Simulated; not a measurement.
# Layer-resolved density of states of 1T-IrS₂ bilayer

The density of states of 1T-IrS₂ bilayer, projected onto the atoms of each layer (r²SCAN-D4, 18 × 18 k-points in the plane). Symbols along the top name the layers, the dashed line is the Fermi level. The brightest or darkest 1 % of values share one colour.

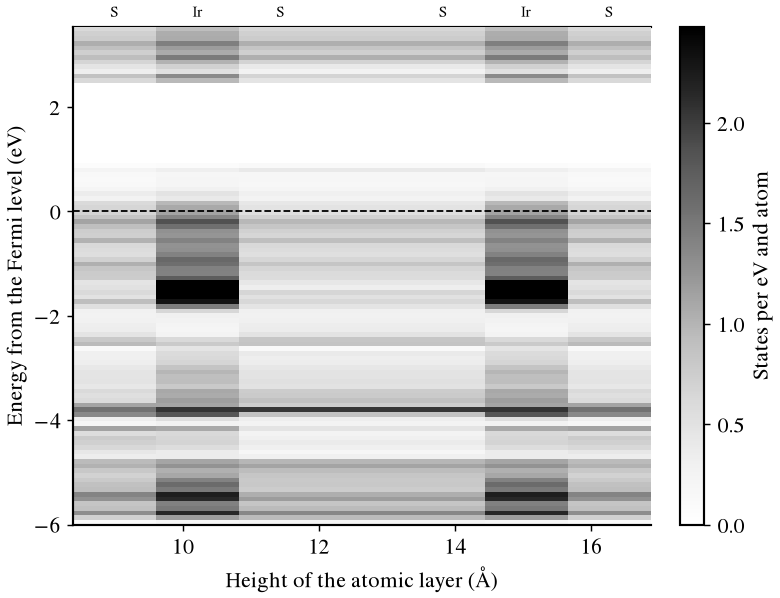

Within 1 eV of the Fermi level the Ir layers at 10.2 and 15.0 Å have the most states, 0.90 per eV and atom, and the S layers at 11.4 and 13.8 Å the fewest, 0.48. Only some of the empty bands were computed, so the map stops below the last of them and may lack states near its top. Spin–orbit coupling is left out. The sheet is a model: the run doesn't tell whether it can be made.

Run time: 50 s on 4 threads of Arm Neoverse V1, shared host (SCF, bands and DOS, r2SCAN-D4, IrS2, 6 atoms, k-mesh 18×18×1, cutoff 500 eV).
